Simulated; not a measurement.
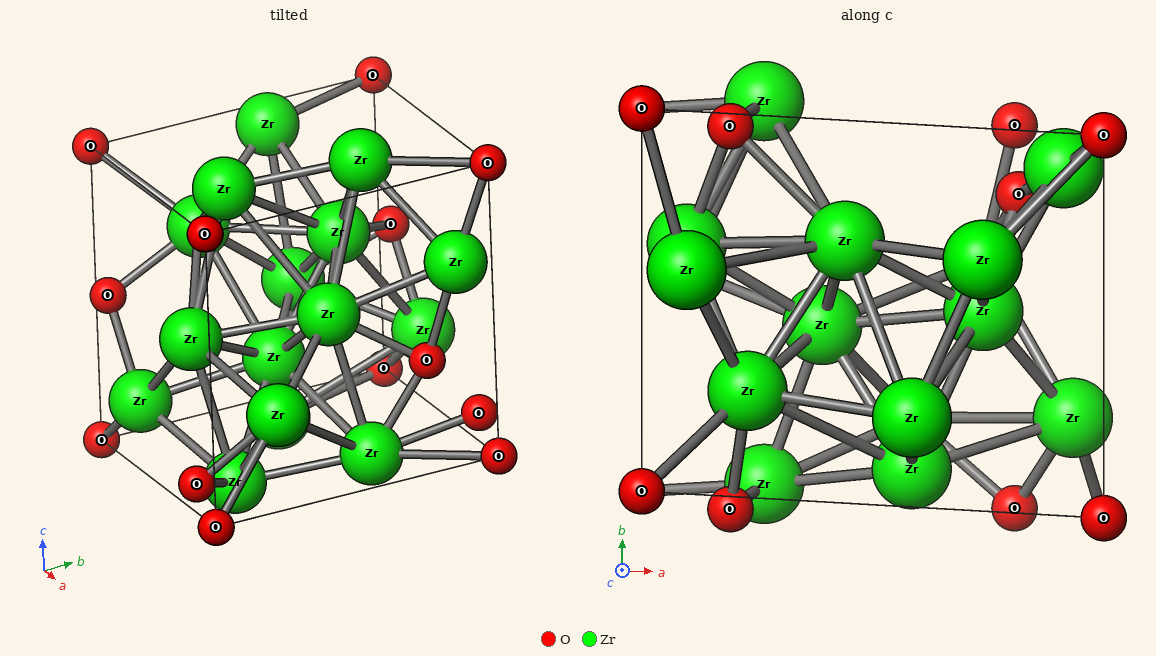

View slightly off an axis and along the c axis, drawn as a ball-and-stick model. Atoms at the boundary of the simulation cell (the box) are drawn once for each face, edge or corner they touch.

Describe the arrangement of the atoms.

- The structure is one of Zr3O.
- Apart from translations it has no symmetry (space group P1).
- The atoms show no order inside the cell.
- There are 16 atoms in the cell: 12 Zr, 4 O.
- Within bonding distance, the neighbour counts come to Zr 10 to 14 (mean 11.0) and O 4 to 6 (mean 5.5).

Shown is a made-up disordered cell, as it stood before any relaxation. It went into a calculation with the program.

At this level of theory the cell isn't at rest (force components up to 6.1 eV/Å), so its distances can differ from those at equilibrium, the more so the softer the solid.

The run behind this (16 atoms in its input) took 1.9 min on 2 threads (processor not recorded). The program was a development build.
